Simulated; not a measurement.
**Br on Mo(110): change of the work function**

Wanted: Δφ(θ) for Br/Mo(110), starting from the hollow site.

Main program and level: unnamed code; plane-wave DFT, PBE, built-in PAW.

## (1) Set-up

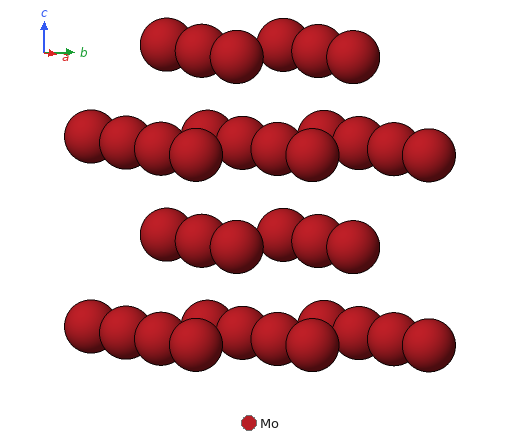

Start, viewed from the side, with the c axis up; molybdenum red. 3×2×1 cells are drawn. Some periodic images of atoms are drawn too.

The cell holds 4 atoms: 4 Mo. Cell: a = 2.728 Å, b = 2.728 Å, c = 24.682 Å, α = 90.0°, β = 90.0°, γ = 70.5°. Vacuum lies along c.

## (2) The clean slab

The bare slab comes first, as the zero from which every change is counted. The two lowest layers are held at bulk places and the upper ones relax. The dipole correction removes the false field that a one-sided slab makes across the periodic vacuum, so each face gets a flat vacuum level of its own.

input.yaml

```yaml
crystal:
  lattice:
    - [2.2273863607, -1.575, 0.0]
    - [2.2273863607, 1.575, 0.0]
    - [0.0, 0.0, 24.6821590822]
  atoms:
    - { symbol: Mo, position: [0.0, 0.0, 0.3646358477] }
    - { symbol: Mo, position: [0.5, 0.5, 0.4548786159] }
    - { symbol: Mo, position: [0.0, 0.0, 0.5451213841] }
    - { symbol: Mo, position: [0.5, 0.5, 0.6353641523] }
kpoints:
  mp_grid: { grid: [12, 12, 1] }
hamiltonian:
  xc: pbe
scf:
  occupations: { method: fermi_dirac, width: 0.1 }
  convergence: { dr2_threshold: 1.0e-08 }
efield:
  axis: 3
  dipole_correction: true
  ramp_position: 0.97
  ramp_width: 0.06
relax:
  f_tol: 0.02
  max_steps: 60
  constraints: [{ sites: [0, 1] }]
output:
  write_potential: true
  write_density: true
  volumetric_format: npy
```

On the command line:

```
dft run input.yaml --threads 4 --pin off --max-ram 16384MiB --backend cpu --events-out ev --progress --plain --runs-dir out
```

Numbers of over 12 decimals in the logs are rounded to 6 here.

The log of the run:

```text
Engine: dft, aarch64-unknown-linux-gnu
Pseudopotentials: kind: paw
Pseudopotential: Mo, paw, valence charge 14, recommended cutoff 420 eV (normal), Mo.paw
Functional definition: PBE
  parameter kappa = 0.804
  parameter beta = 0.066725
  exchange = pbe_x(kappa = kappa, mu = beta*pi^2/3)
  correlation = pbe_c(beta = beta)
Crystal: 4 atoms, lattice volume = 173.177 Å³
Basis set: ecut = 420 eV, 3445 PW (Γ), exchange–correlation on 40×40×360 points (8 copies of the dense FFT grid, shifted against one another)
Bands: 34, of which v1, the nominal top of the filled ones, is band 28 counted from 1 (27 counted from 0)
Symmetry: 4 space group operations
k-points: 43 of 144
Non-local potential: Mo, projectors of the file, l = 0: 3, l = 1: 2, l = 2: 2, l = 3: 1
PAW form: soft (Blöchl's): semilocal exchange-correlation on the pseudo side does not see the compensation charge
PAW one-centre angular grid: Mo, 590 points (default); XC on 64 Gauss nodes
Initial density: superposition of atomic densities (neutral atoms: chi_scale 0, normalization atom), corrected by the library's trained network
Initial wavefunctions: pseudopotential atomic-orbital guess
Functional: x = pbe(κ = 0.804, μ = 0.219515), c = pbe(β = 0.066725)
SCF iter   1: F=—  HF=-19821.647128 eV  |F-HF|=—  |Δ(HF+E_count)|=         —  Δρ=3.78e-3  dr2=1.40e-1  ethr=1.77e-3  p=-0.000 e·Å  D=-4.77e-14 V/Å  ΔV_dip=0.00 eV  dr2_dipole=1.17e-6  V_vac-E_F(+/−)=4.86/4.86 eV  ⟨swp⟩=8.9  Hψ=15645  notcnv=0  defer=5
efield: sawtooth ramp at fractional position 0.9700 (set: `efield.ramp_position`, or a place that a band, a saddle search or an elastic batch's reference lends), width 0.0600; the density the first Hamiltonian is built on has a dipole p = -0.000 e·Å; the dipole correction subtracts the counter field D = -4.77e-14 V/Å, which shifts the + side's vacuum level by +0.00 eV against the − side's; the planar-averaged density in the ramp window peaks in size at 1.4e-5 e/Å³
automatic band count: the SCF goes on with 40 bands, as 34 were too few: the levels above may hold too much charge
preconditioner: auto → LDOS  [metal: Δε(μ)=0.026 eV  Ē_g=5.170 eV  σ=0.100 eV  W_gap=0.07  n_scr=16 (ndim 8)  ℏωp=13.8 eV  f_vac=0.563  D(μ)=3.57/eV (n_scr^D=14)  β→1.0]
SCF iter   2: F=—  HF=-19821.643445 eV  |F-HF|=—  |Δ(HF+E_count)|=   3.68e-3  Δρ=1.93e-3  dr2=1.96e-2  ethr=2.50e-4  p=0.000 e·Å  D=4.94e-6 V/Å  ΔV_dip=-0.00 eV  dr2_dipole=1.04e-6  V_vac-E_F(+/−)=4.70/4.70 eV  ⟨swp⟩=2.1  Hψ=2763  notcnv=0  defer=21
SCF iter   3: F=—  HF=-19821.641432 eV  |F-HF|=—  |Δ(HF+E_count)|=   2.01e-3  Δρ=5.02e-4  dr2=1.45e-3  ethr=3.50e-5  p=0.000 e·Å  D=3.71e-6 V/Å  ΔV_dip=-0.00 eV  dr2_dipole=1.26e-7  V_vac-E_F(+/−)=4.72/4.72 eV  ⟨swp⟩=2.2  Hψ=2388  notcnv=0  defer=21
SCF iter   4: F=—  HF=-19821.641192 eV  |F-HF|=—  |Δ(HF+E_count)|=   2.41e-4  Δρ=1.36e-4  dr2=7.48e-5  ethr=2.60e-6  p=0.000 e·Å  D=1.73e-6 V/Å  ΔV_dip=-0.00 eV  dr2_dipole=3.26e-8  V_vac-E_F(+/−)=4.71/4.71 eV  ⟨swp⟩=3.0  Hψ=2598  notcnv=0  defer=21
SCF iter   5: F=—  HF=-19821.641212 eV  |F-HF|=—  |Δ(HF+E_count)|=   2.06e-5  Δρ=3.96e-5  dr2=6.14e-6  ethr=1.34e-7  p=0.000 e·Å  D=1.84e-7 V/Å  ΔV_dip=-0.00 eV  dr2_dipole=7.59e-10  V_vac-E_F(+/−)=4.70/4.70 eV  ⟨swp⟩=2.6  Hψ=2473  notcnv=0  defer=21
SCF iter   6: F=—  HF=-19821.641292 eV  |F-HF|=—  |Δ(HF+E_count)|=   7.97e-5  Δρ=1.55e-5  dr2=8.69e-7  ethr=1.10e-8  p=-0.000 e·Å  D=-9.75e-8 V/Å  ΔV_dip=0.00 eV  dr2_dipole=2.59e-12  V_vac-E_F(+/−)=4.70/4.70 eV  ⟨swp⟩=2.1  Hψ=2413  notcnv=0  defer=21
SCF iter   7: F=—  HF=-19821.641293 eV  |F-HF|=—  |Δ(HF+E_count)|=   4.78e-7  Δρ=4.02e-6  dr2=7.38e-8  ethr=1.55e-9  p=-0.000 e·Å  D=-1.25e-7 V/Å  ΔV_dip=0.00 eV  dr2_dipole=3.69e-11  V_vac-E_F(+/−)=4.69/4.69 eV  ⟨swp⟩=2.1  Hψ=2303  notcnv=0  defer=21
SCF iter   8: F=-19821.641293 eV  HF=-19821.641293 eV  |F-HF|=4.27e-9  |Δ(HF+E_count)|=   8.39e-8  Δρ=1.47e-6  dr2=6.62e-9  ethr=1.79e-11  p=-0.000 e·Å  D=-2.43e-8 V/Å  ΔV_dip=0.00 eV  dr2_dipole=1.83e-12  V_vac-E_F(+/−)=4.69/4.69 eV  ⟨swp⟩=10.7  Hψ=11440  notcnv=0
SCF 1 converged in 8 iterations: F = -19821.641293 eV  dr2 = 6.62e-9
  greatest PAW one-centre occupation: 0.998 electrons in one spin orbital (limit 2), on the Mo atom at site 0 (counted from 0), in its partial waves of l = 0
relax step   1: F+E_penalty+E_count = -19821.64129266 eV  Δ(F+E_penalty+E_count) = +0.000e0 eV  max|allowed force component| = 6.071e-1 eV/Å  Δτ_max = 0.0000 Å  (8 SCF iters, accepted)
Bands: 40, of which v1, the nominal top of the filled ones, is band 28 counted from 1 (27 counted from 0)
Initial density: handed on by an earlier stage of this run
Initial wavefunctions: those handed on with the density
iter 1 solved again at ethr=6.81e-4 eV; its pass at ethr=3.10e-3 eV (dr2=3.81e-1 eV) is discarded
SCF iter   1: F=—  HF=-19821.655302 eV  |F-HF|=—  |Δ(HF+E_count)|=         —  Δρ=9.01e-3  dr2=3.79e-1  ethr=6.81e-4  p=0.000 e·Å  D=7.11e-7 V/Å  ΔV_dip=-0.00 eV  dr2_dipole=2.16e-3  V_vac-E_F(+/−)=4.71/4.71 eV  ⟨swp⟩=1.6  Hψ=6582  notcnv=0  defer=26
efield: sawtooth ramp at fractional position 0.9700 (set: `efield.ramp_position`, or a place that a band, a saddle search or an elastic batch's reference lends), width 0.0600; the density the first Hamiltonian is built on has a dipole p = 0.000 e·Å; the dipole correction subtracts the counter field D = 7.11e-7 V/Å, which shifts the + side's vacuum level by -0.00 eV against the − side's; the planar-averaged density in the ramp window peaks in size at 3.6e-6 e/Å³
preconditioner: auto → LDOS  [metal: Δε(μ)=0.032 eV  Ē_g=5.280 eV  σ=0.100 eV  W_gap=0.08  n_scr=16 (ndim 8)  ℏωp=13.8 eV  f_vac=0.569  D(μ)=3.64/eV (n_scr^D=14)  β→1.0]
SCF iter   2: F=—  HF=-19821.637650 eV  |F-HF|=—  |Δ(HF+E_count)|=   1.77e-2  Δρ=4.01e-3  dr2=1.08e-1  ethr=6.78e-4  p=0.007 e·Å  D=7.44e-3 V/Å  ΔV_dip=-0.18 eV  dr2_dipole=1.22e-3  V_vac-E_F(+/−)=4.51/4.69 eV  ⟨swp⟩=2.3  Hψ=2710  notcnv=0  defer=26
SCF iter   3: F=—  HF=-19821.629266 eV  |F-HF|=—  |Δ(HF+E_count)|=   8.38e-3  Δρ=1.79e-3  dr2=1.82e-2  ethr=1.92e-4  p=0.006 e·Å  D=6.37e-3 V/Å  ΔV_dip=-0.16 eV  dr2_dipole=2.87e-4  V_vac-E_F(+/−)=4.55/4.71 eV  ⟨swp⟩=2.4  Hψ=3010  notcnv=0  defer=26
SCF iter   4: F=—  HF=-19821.625514 eV  |F-HF|=—  |Δ(HF+E_count)|=   3.75e-3  Δρ=4.20e-4  dr2=7.00e-4  ethr=3.26e-5  p=0.007 e·Å  D=7.29e-3 V/Å  ΔV_dip=-0.18 eV  dr2_dipole=1.75e-5  V_vac-E_F(+/−)=4.52/4.70 eV  ⟨swp⟩=3.0  Hψ=2790  notcnv=0  defer=26
[...]
SCF iter   2: F=—  HF=-19821.665870 eV  |F-HF|=—  |Δ(HF+E_count)|=   3.93e-3  Δρ=2.32e-3  dr2=4.41e-2  ethr=1.98e-4  p=0.006 e·Å  D=6.20e-3 V/Å  ΔV_dip=-0.15 eV  dr2_dipole=3.08e-3  V_vac-E_F(+/−)=4.55/4.71 eV  ⟨swp⟩=2.0  Hψ=2812  notcnv=0  defer=26
SCF iter   3: F=—  HF=-19821.662933 eV  |F-HF|=—  |Δ(HF+E_count)|=   2.94e-3  Δρ=8.29e-4  dr2=4.40e-3  ethr=7.87e-5  p=0.006 e·Å  D=6.03e-3 V/Å  ΔV_dip=-0.15 eV  dr2_dipole=6.38e-4  V_vac-E_F(+/−)=4.55/4.70 eV  ⟨swp⟩=2.0  Hψ=2291  notcnv=0  defer=26
SCF iter   4: F=—  HF=-19821.662283 eV  |F-HF|=—  |Δ(HF+E_count)|=   6.51e-4  Δρ=2.74e-4  dr2=4.17e-4  ethr=7.86e-6  p=0.005 e·Å  D=5.31e-3 V/Å  ΔV_dip=-0.13 eV  dr2_dipole=6.02e-5  V_vac-E_F(+/−)=4.57/4.70 eV  ⟨swp⟩=3.5  Hψ=3106  notcnv=0  defer=26
SCF iter   5: F=—  HF=-19821.662246 eV  |F-HF|=—  |Δ(HF+E_count)|=   3.68e-5  Δρ=7.82e-5  dr2=1.95e-5  ethr=7.45e-7  p=0.005 e·Å  D=5.03e-3 V/Å  ΔV_dip=-0.12 eV  dr2_dipole=1.51e-6  V_vac-E_F(+/−)=4.57/4.70 eV  ⟨swp⟩=2.5  Hψ=2546  notcnv=0  defer=26
SCF iter   6: F=—  HF=-19821.662253 eV  |F-HF|=—  |Δ(HF+E_count)|=   7.25e-6  Δρ=2.97e-5  dr2=1.84e-6  ethr=3.47e-8  p=0.005 e·Å  D=4.92e-3 V/Å  ΔV_dip=-0.12 eV  dr2_dipole=6.05e-9  V_vac-E_F(+/−)=4.57/4.70 eV  ⟨swp⟩=2.1  Hψ=2333  notcnv=0  defer=26
SCF iter   7: F=—  HF=-19821.662328 eV  |F-HF|=—  |Δ(HF+E_count)|=   7.45e-5  Δρ=1.27e-5  dr2=5.17e-7  ethr=3.28e-9  p=0.005 e·Å  D=4.84e-3 V/Å  ΔV_dip=-0.12 eV  dr2_dipole=2.83e-8  V_vac-E_F(+/−)=4.58/4.70 eV  ⟨swp⟩=2.1  Hψ=2436  notcnv=0  defer=26
SCF iter   8: F=—  HF=-19821.662328 eV  |F-HF|=—  |Δ(HF+E_count)|=   8.29e-8  Δρ=2.78e-6  dr2=3.22e-8  ethr=9.24e-10  p=0.005 e·Å  D=4.83e-3 V/Å  ΔV_dip=-0.12 eV  dr2_dipole=1.60e-9  V_vac-E_F(+/−)=4.58/4.70 eV  ⟨swp⟩=2.8  Hψ=3061  notcnv=0  defer=26
SCF iter   9: F=-19821.662328 eV  HF=-19821.662328 eV  |F-HF|=6.62e-9  |Δ(HF+E_count)|=   1.90e-8  Δρ=8.02e-7  dr2=1.26e-9  ethr=1.79e-11  p=0.005 e·Å  D=4.82e-3 V/Å  ΔV_dip=-0.12 eV  dr2_dipole=8.06e-15  V_vac-E_F(+/−)=4.58/4.70 eV  ⟨swp⟩=10.1  Hψ=11130  notcnv=0
SCF 3 converged in 9 iterations: F = -19821.662328 eV  dr2 = 1.26e-9
relax step   3: F+E_penalty+E_count = -19821.66232783 eV  Δ(F+E_penalty+E_count) = -2.104e-2 eV  max|allowed force component| = 1.718e-1 eV/Å  Δτ_max = 0.0695 Å  (9 SCF iters, accepted)
SCF iter   1: F=—  HF=-19821.663916 eV  |F-HF|=—  |Δ(HF+E_count)|=         —  Δρ=8.39e-4  dr2=3.50e-3  ethr=6.23e-5  p=0.005 e·Å  D=4.82e-3 V/Å  ΔV_dip=-0.12 eV  dr2_dipole=1.17e-4  V_vac-E_F(+/−)=4.57/4.69 eV  ⟨swp⟩=2.4  Hψ=3395  notcnv=0  defer=26
efield: sawtooth ramp at fractional position 0.9700 (set: `efield.ramp_position`, or a place that a band, a saddle search or an elastic batch's reference lends), width 0.0600; the density the first Hamiltonian is built on has a dipole p = 0.005 e·Å; the dipole correction subtracts the counter field D = 4.82e-3 V/Å, which shifts the + side's vacuum level by -0.12 eV against the − side's; the planar-averaged density in the ramp window peaks in size at 4.2e-6 e/Å³
preconditioner: auto → LDOS  [metal: Δε(μ)=0.010 eV  Ē_g=5.198 eV  σ=0.100 eV  W_gap=0.02  n_scr=16 (ndim 8)  ℏωp=13.8 eV  f_vac=0.567  D(μ)=3.47/eV (n_scr^D=14)  β→1.0]
SCF iter   2: F=—  HF=-19821.663778 eV  |F-HF|=—  |Δ(HF+E_count)|=   1.38e-4  Δρ=4.26e-4  dr2=1.37e-3  ethr=6.24e-6  p=0.004 e·Å  D=4.06e-3 V/Å  ΔV_dip=-0.10 eV  dr2_dipole=2.10e-5  V_vac-E_F(+/−)=4.60/4.70 eV  ⟨swp⟩=2.0  Hψ=2569  notcnv=0  defer=26
SCF iter   3: F=—  HF=-19821.663680 eV  |F-HF|=—  |Δ(HF+E_count)|=   9.75e-5  Δρ=1.70e-4  dr2=1.67e-4  ethr=2.44e-6  p=0.004 e·Å  D=4.18e-3 V/Å  ΔV_dip=-0.10 eV  dr2_dipole=3.14e-6  V_vac-E_F(+/−)=4.59/4.69 eV  ⟨swp⟩=2.0  Hψ=2242  notcnv=0  defer=26
SCF iter   4: F=—  HF=-19821.663648 eV  |F-HF|=—  |Δ(HF+E_count)|=   3.23e-5  Δρ=4.02e-5  dr2=5.53e-6  ethr=2.98e-7  p=0.004 e·Å  D=4.07e-3 V/Å  ΔV_dip=-0.10 eV  dr2_dipole=5.62e-7  V_vac-E_F(+/−)=4.60/4.70 eV  ⟨swp⟩=3.4  Hψ=3040  notcnv=0  defer=26
SCF iter   5: F=—  HF=-19821.663725 eV  |F-HF|=—  |Δ(HF+E_count)|=   7.67e-5  Δρ=1.23e-5  dr2=5.71e-7  ethr=9.88e-9  p=0.004 e·Å  D=3.99e-3 V/Å  ΔV_dip=-0.10 eV  dr2_dipole=4.19e-8  V_vac-E_F(+/−)=4.60/4.70 eV  ⟨swp⟩=2.7  Hψ=2627  notcnv=0  defer=26
SCF iter   6: F=—  HF=-19821.663725 eV  |F-HF|=—  |Δ(HF+E_count)|=   2.10e-7  Δρ=3.79e-6  dr2=5.79e-8  ethr=1.02e-9  p=0.004 e·Å  D=3.95e-3 V/Å  ΔV_dip=-0.10 eV  dr2_dipole=2.24e-9  V_vac-E_F(+/−)=4.60/4.70 eV  ⟨swp⟩=2.3  Hψ=2351  notcnv=0  defer=26
SCF iter   7: F=-19821.663725 eV  HF=-19821.663725 eV  |F-HF|=3.88e-9  |Δ(HF+E_count)|=   3.93e-8  Δρ=1.56e-6  dr2=8.52e-9  ethr=1.79e-11  p=0.004 e·Å  D=3.94e-3 V/Å  ΔV_dip=-0.10 eV  dr2_dipole=2.54e-10  V_vac-E_F(+/−)=4.60/4.70 eV  ⟨swp⟩=10.8  Hψ=11535  notcnv=0
SCF 4 converged in 7 iterations: F = -19821.663725 eV  dr2 = 8.52e-9
relax step   4: F+E_penalty+E_count = -19821.66372504 eV  Δ(F+E_penalty+E_count) = -1.397e-3 eV  max|allowed force component| = 6.160e-3 eV/Å  Δτ_max = 0.0105 Å  (7 SCF iters, accepted)
NSCF: frozen V_eff on 43 k-points
the band table was solved once a step of the walk had ended and its energy, with any forces and stress, was formed, with the checks that follow a solve (8320 applications of the Hamiltonian). They found nothing against the state; the energy, forces and stress were not computed again (output.eigenvalues in the input reference)
SCF converged after 7 iterations
Free energy (F): -19821.663725 eV
Harris-Foulkes:  -19821.663725 eV  (|F-HF|=3.88e-9)
Internal energy: -19821.546906 eV  (E = F + TS)
E sigma→0 (E₀):  -19821.605316 eV
Entropy (-TS):   -0.116819 eV (-29.205 meV/atom)
Fermi energy:    4.749028 eV
Dipole field:    D = 0.003959 V/Å  (p = 0.003789 e·Å, saw-weighted, corrected)
Work function:   Φ+ = 4.5981 eV   Φ− = 4.6959 eV
Levels:          The Fermi level and band energies are counted from a zero that moves with the ramp; work functions are not
--- Per-component energies (eV) ---
  E_band       = -1128.803101
  E_kinetic    = 1758.636077
  E_local      = -73076.344926  (includes V_loc(G=0)·N_el)
  E_nonlocal   = 573.008626
  E_hartree    = 35551.714988
  E_xc         = -730.509318
  E_vxc        = -911.323818  (∫ρ·V_xc dr)
  E_paw        = -12805.328642  (= ΣΔE_a)
  E_vpaw       = -576.218629  (= ΣTr[D̂ρ^β])
  E_aug_tail   = 0.000170  (compensation charges beyond the density's cutoff)
  E_efield     = 0.000007  (sawtooth field / dipole correction)
  E_vefield    = 0.002053  (∫n·V_field dr)
  E_ewald      = 28907.276112
  E_smearing   = -0.116819  (= −TS)
  E_closure    = -0.000000  (closes the sum)
  Σ components = -19821.663725   (vs F -19821.663725, Δ=0.00e0)
--- Forces (eV/Å), atoms counted from 1 ---
  atom   1  Mo     0.00000000     0.00000000     0.48968382
  atom   2  Mo     0.00000000    -0.00000000    -0.48732685
  atom   3  Mo     0.00000000    -0.00000000    -0.00615989
  atom   4  Mo     0.00000000     0.00000000     0.00374740
  max |Σ_I F_I| component: 5.55e-5 eV/Å
--- Band table (eV; the first three rows and the last of 43) ---
  k-point 0: bands = [... 24 lower, 3.2679, 3.3587, 3.5222, 3.7666, 4.8655, 5.1015, 5.8499, 5.9160, ... 8 higher]
  k-point 1: bands = [... 24 lower, 3.1262, 3.2374, 3.5562, 3.9741, 4.5550, 5.1890, 5.4643, 5.7715, ... 8 higher]
  k-point 2: bands = [... 24 lower, 2.9540, 3.0742, 3.7021, 3.9784, 4.4501, 4.6794, 5.6510, 5.7078, ... 8 higher]
  k-point 42: bands = [... 24 lower, 3.2412, 5.2680, 5.2859, 5.5507, 5.7353, 6.1980, 7.4154, 7.7054, ... 8 higher]
--- Relaxed structure (4 steps of the walk, 3 accepted, 0 SCFs on fresh bases) ---
  F+E_penalty+E_count = -19821.66372504 eV   max|allowed force component| = 6.160e-3 eV/Å
  atoms:
    - { symbol: Mo, position: [0.0, 0.0, 0.364636] }
    - { symbol: Mo, position: [0.500000, 0.500000, 0.454879] }
    - { symbol: Mo, position: [-3.9180990042764115e-19, 3.9180990042764115e-19, 0.546022] }
    - { symbol: Mo, position: [0.500000, 0.500000, 0.632974] }
```

It took 26 s on 4 threads of Arm Neoverse V1, shared host; peak memory 0.58 GiB; 1.7 min of CPU time.

Step by step:

```tsv
step	energy less that of the first step (eV)	largest force component (eV/Å)
1	0.0000	0.6071
2	0.0156	0.8030
3	-0.0210	0.1718
4	-0.0224	0.0062
```

Relaxation step 2 was tried and not accepted.

Forces are held to the 4 operations that the run works with; a distortion that breaks them can't arise in this run.

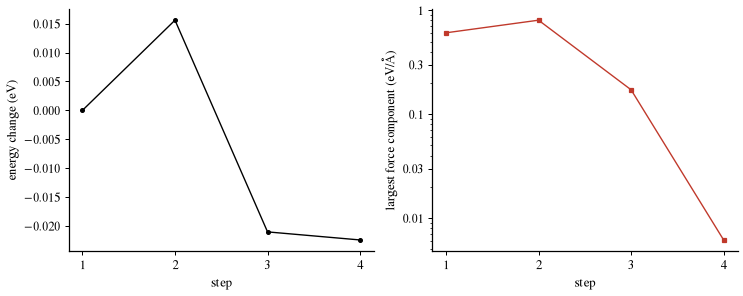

Energy and largest force along the relaxation.

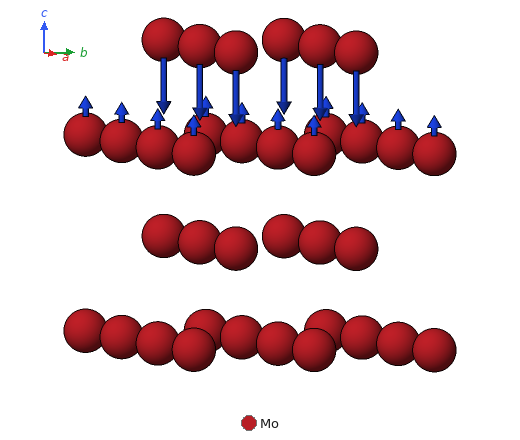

Displacements in the relaxation, exaggerated; the longest in the cell stands for 0.06 Å. 3×2×1 cells are drawn. Some periodic images of atoms are drawn too.

The atoms that moved most (Å):

```tsv
atom	dx	dy	dz	length
Mo4	0.000	0.000	-0.059	0.059
Mo3	0.000	0.000	0.022	0.022
```

Final coordinates:

```xyz
4
Lattice="2.2274 -1.5750 0.0000 2.2274 1.5750 0.0000 0.0000 0.0000 24.6822" Properties=species:S:1:pos:R:3
Mo    0.0000    0.0000    9.0000
Mo    2.2274    0.0000   11.2274
Mo    0.0000    0.0000   13.4770
Mo    2.2274    0.0000   15.6232
```

Numbers from this step:

```yaml
energy_at_zero_smearing: -19821.6053 eV
work_function_upper_face: 4.598 eV
work_function_lower_face: 4.696 eV
dipole_along_the_normal: 0.003789 e·Å
step_between_the_vacuum_levels: -0.09771 eV
```

Running mean over 2.227 Å of the planar mean; the ramp of the sawtooth is left out. Table of electron's electrostatic potential energy less the Fermi level by z:

```tsv
z (Å)	electron's electrostatic potential energy less the Fermi level (eV)
4	4.69
6	4.55
8	-5.98
10	-12.7
12	-12.7
14	-13.4
16	-11.5
18	3.99
20	4.59
```

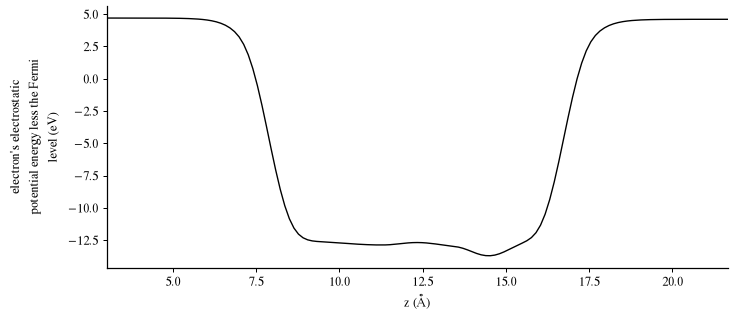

Electron's electrostatic potential energy less the Fermi level, plotted against z.

The relaxation took 4 steps and lowered the energy by 0.022 eV; the largest force on the free atoms ends at 0.0062 eV/Å.

The work function of the upper face is 4.60 eV.

(Continued in part 2 of 4.)

[Logs are printed without paths, hosts, clocks, repeated set-up lines and the standing remarks that a program may print on its own settings, such as how far it seeks lower states.]

[Hosts, paths, dates, database ids (printed as entryN), source tags and the programs' standing remarks are cut or masked in the printed files.]

[Maps of the electrostatic potential energy from the program leave out the sawtooth potential of an applied field or a dipole correction, so their vacuum need not be flat; planar profiles and work functions include it.]
